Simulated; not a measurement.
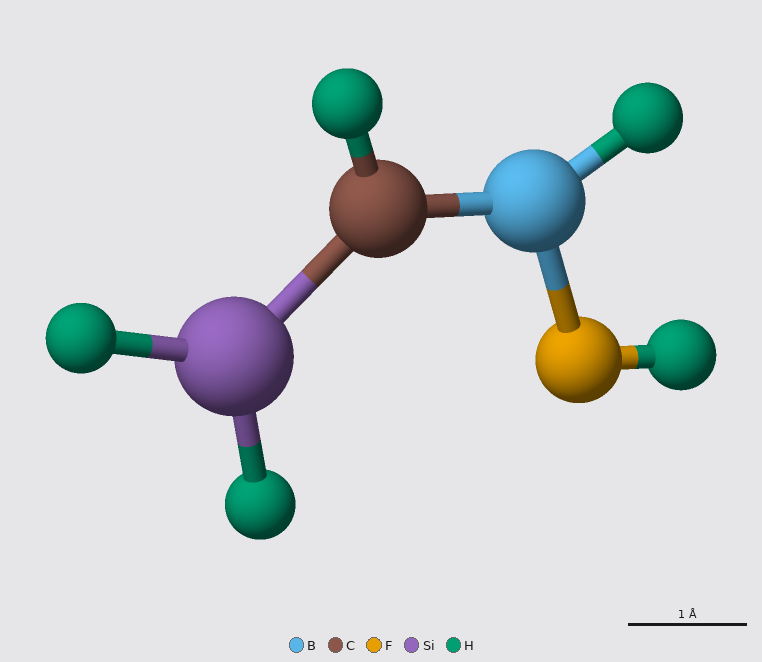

Starting geometry of the run.

The calculation was set up as follows.

```yaml
crystal:
  periodic: [false, false, false]
  atoms:
    - {symbol: B, position_ang: [0.692742, 1.148823, -0.763052]}
    - {symbol: C, position_ang: [-0.213846, 0.030067, -0.557713]}
    - {symbol: F, position_ang: [1.999577, 1.131660, 0.272748]}
    - {symbol: Si, position_ang: [-0.147702, -1.302109, 0.586394]}
    - {symbol: H, position_ang: [-1.085132, 0.031958, -1.242533]}
    - {symbol: H, position_ang: [0.855712, 2.129194, -1.437240]}
    - {symbol: H, position_ang: [2.598259, 1.865679, 0.138765]}
    - {symbol: H, position_ang: [-1.208516, -2.346482, 0.611293]}
    - {symbol: H, position_ang: [0.969618, -1.426616, 1.566273]}
basis:
  gaussian: {orbitals: def2-TZVP}
total_charge: 1
hamiltonian: {xc: pbe0, dispersion: d4}
relax: {f_tol: 0.005, max_steps: 200}
```

Command:

```sh
dft run in.yaml --threads 2 --pin off --events-out ev --progress --plain --max-ram 4352MiB
```

Result (its end):

```
993 factors; their error is unknown
mean field -12373.84805470 eV, -454.7305287148 hartree, gradient 6.2e-5 eV, S^2 0.000000; 1 other end points of the search recorded, 0 dependent functions left out
the calculation of the forces begins
reference -12373.84808773 eV, -454.7305299285 hartree; 19, 19 occupied and 141, 141 virtual orbitals, 993 factors
Total energy: -12373.96445467 eV, -454.7348063349 hartree
Atom 0 at     0.677893     1.136139    -0.765098 Å, force     0.002054    -0.000999     0.003689 eV/Å
Atom 1 at    -0.224599     0.034203    -0.568391 Å, force    -0.000252     0.004086    -0.003082 eV/Å
Atom 2 at     1.967990     1.103943     0.270477 Å, force     0.000464    -0.000844     0.001326 eV/Å
Atom 3 at    -0.134206    -1.269476     0.570659 Å, force    -0.000089    -0.001522     0.001189 eV/Å
Atom 4 at    -1.084500     0.030885    -1.238887 Å, force    -0.000137    -0.001402    -0.000508 eV/Å
Atom 5 at     0.865549     2.105247    -1.412216 Å, force    -0.002659    -0.001445    -0.001181 eV/Å
Atom 6 at     2.577633     1.813663     0.166498 Å, force     0.000416     0.000662    -0.000300 eV/Å
Atom 7 at    -1.164049    -2.319109     0.621736 Å, force    -0.000573     0.000930    -0.000086 eV/Å
Atom 8 at     0.979001    -1.373322     1.530158 Å, force     0.000776     0.000535    -0.001047 eV/Å
Dipole moment:     0.431031     0.290130     0.099709 e Å
```

The PBE0-D4/def2-TZVP run behind this (9 atoms in its input) took 45 s of wall time on 2 threads of Intel Xeon Platinum 8259CL. The host was shared, and the program was a development build.
